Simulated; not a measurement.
```sh
dft run in.yaml --threads 2 --pin off --events-out ev --progress --plain --max-ram 4352MiB
```

```yaml
crystal:
  periodic: [false, false, false]
  atoms:
    - {symbol: B, position_ang: [-1.004601, -0.301371, -0.282593]}
    - {symbol: C, position_ang: [0.350350, 0.044097, -0.219408]}
    - {symbol: O, position_ang: [1.067979, 0.267717, 1.020769]}
    - {symbol: H, position_ang: [-2.136005, -0.591552, -0.383498]}
    - {symbol: H, position_ang: [1.003633, 0.181217, -1.071606]}
    - {symbol: H, position_ang: [1.265541, -0.505182, 1.576747]}
    - {symbol: H, position_ang: [0.866491, 1.075932, 1.522491]}
basis:
  gaussian: {orbitals: def2-TZVPP}
total_charge: 1
hamiltonian: {xc: pbe0, dispersion: d4}
output: {orbitals: {seedname: orbitals}}
```

What structure does this define?

The species is CH4BO(+). This geometry has Cs symmetry. Coordination, clear cases only: 1 B linear; 1 C trigonal planar.

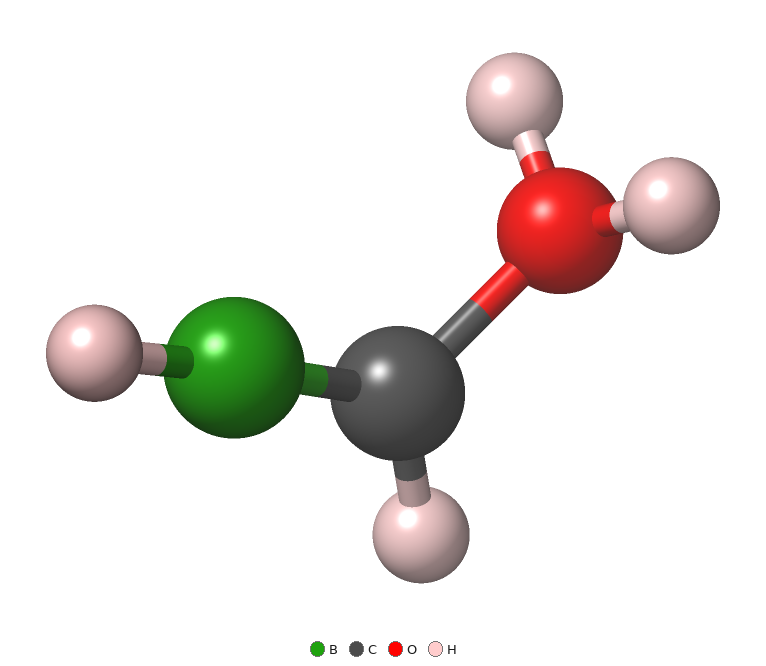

Timing: the PBE0-D4/def2-TZVPP run behind this (7 atoms in its input) needed 2.3 s on 2 threads of Arm Neoverse V1. The host was shared, and the program was a development build.
